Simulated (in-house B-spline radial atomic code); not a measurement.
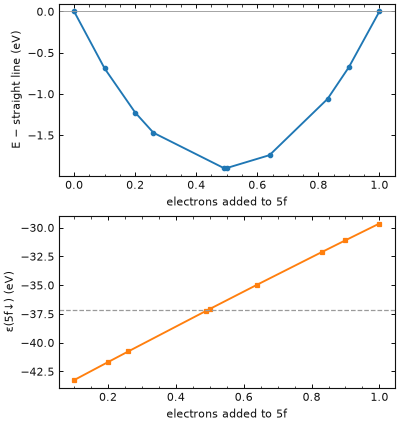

Computed with an in-house B-spline radial code: scalar-relativistic (spin-free one-electron X2C) BP86, spin-polarised, spherical fractional occupations, Fermi nucleus, basis-set limit. The occupation of the 5f shell is varied from Bk⁴⁺ ([Rn] 5f7 (high spin)) to Bk³⁺ ([Rn] 5f8 (high spin)), with spherical fractional occupations. The plot shows the total energy less the straight line between the end points, and the eigenvalue of 5f↓ (the dashed line is minus the energy to take the whole electron out).

Q: Is the energy convex or concave in the occupation, and by how much?

A: The curve is convex (below the straight line), with the largest deviation among the points computed, −1.90 eV, at 0.5. The end points differ by 37.1 eV, the energy to take the electron out. The eigenvalue, which is the slope of the energy (Janak's theorem), moves from −43.3 eV at 0.1 to −29.6 eV at 1; for a straight line it would stay constant, and a parabola would sag by an eighth of this change, scaled to a whole electron, 1.89 eV. Convexity is the mark of the delocalisation error, which puts fractional charges too low; for p, d and f shells the spherical spreading of the fraction adds to it.

Timing: 10 timed runs behind this needed 0.22 to 0.36 s of wall time each (median 0.23 s), on one thread (processor not recorded).
